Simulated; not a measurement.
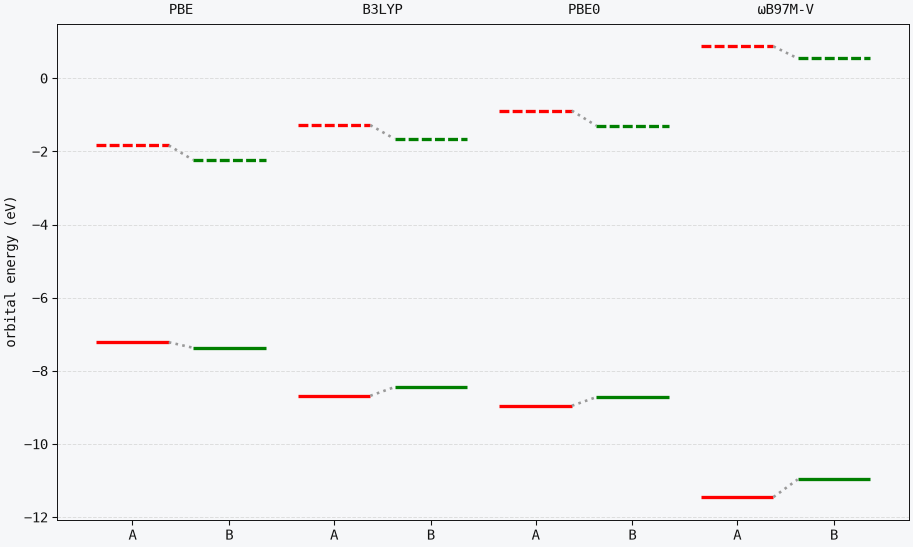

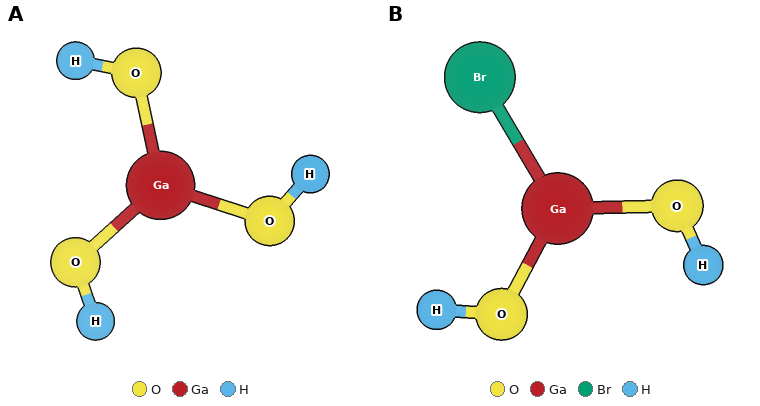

One change: A, GaH₃O₃ (SMILES [OH][Ga]([OH])[OH]), becomes B, GaH₂O₂Br (SMILES [OH][Ga]([OH])[Br]). OH on Ga is replaced by Br. HOMO (solid) and LUMO (dashed) computed in def2-TZVPP at PBE0-D4/def2-TZVP geometries, both minima by their frequencies, gas phase. Empty levels above zero depend strongly on the basis.

### What does the change do to HOMO and LUMO?

PBE: the HOMO falls by 0.15 eV, the LUMO falls by 0.40 eV, and the separation goes from 5.38 to 5.14 eV. B3LYP: the HOMO rises by 0.24 eV, the LUMO falls by 0.37 eV, and the separation goes from 7.40 to 6.79 eV. PBE0: the HOMO rises by 0.23 eV, the LUMO falls by 0.41 eV, and the separation goes from 8.07 to 7.43 eV. ωB97M-V: the HOMO rises by 0.48 eV, the LUMO falls by 0.33 eV, and the separation goes from 12.32 to 11.51 eV.

### Do the functionals agree on the effect?

Not on every direction; the HOMO shift lies between −0.15 and 0.48 eV and the LUMO shift between −0.41 and −0.33 eV, while the separations themselves differ by up to 6.9 eV between functionals.
